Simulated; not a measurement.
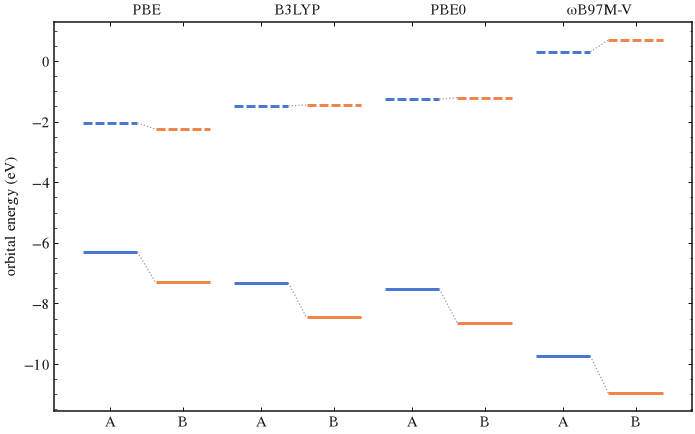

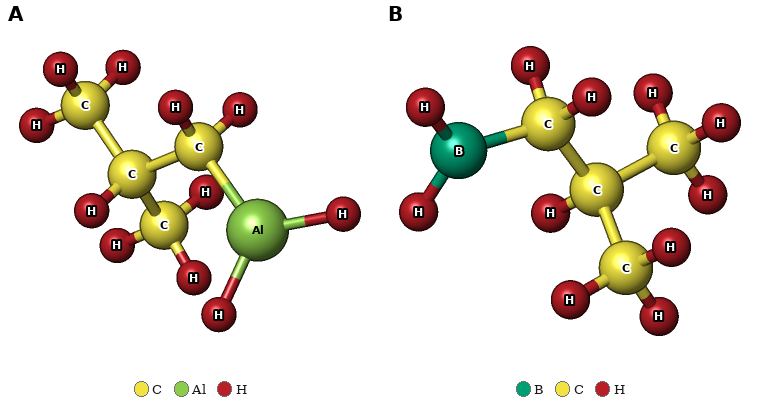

One change: A, C₄H₁₁Al (SMILES CC(C)[CH2][AlH2]), becomes B, C₄H₁₁B (SMILES BCC(C)C). AlH₂ on C is replaced by BH₂. HOMO (solid) and LUMO (dashed) computed in def2-TZVPP at PBE0-D4/def2-TZVP geometries, both minima by their frequencies, gas phase. Empty levels above zero depend strongly on the basis.

Question: What does the change do to HOMO and LUMO?

Answer: PBE: the HOMO falls by 1.00 eV, the LUMO falls by 0.20 eV, and the separation goes from 4.26 to 5.06 eV. B3LYP: the HOMO falls by 1.14 eV, the LUMO rises by 0.03 eV, and the separation goes from 5.84 to 7.02 eV. PBE0: the HOMO falls by 1.14 eV, the LUMO rises by 0.06 eV, and the separation goes from 6.26 to 7.45 eV. ωB97M-V: the HOMO falls by 1.23 eV, the LUMO rises by 0.39 eV, and the separation goes from 10.04 to 11.66 eV.

Question: Do the functionals agree on the effect?

Answer: Not on every direction; the HOMO shift lies between −1.23 and −1.00 eV and the LUMO shift between −0.20 and 0.39 eV, while the separations themselves differ by up to 6.6 eV between functionals.

Known limits of this run: one conformer of each flexible molecule.
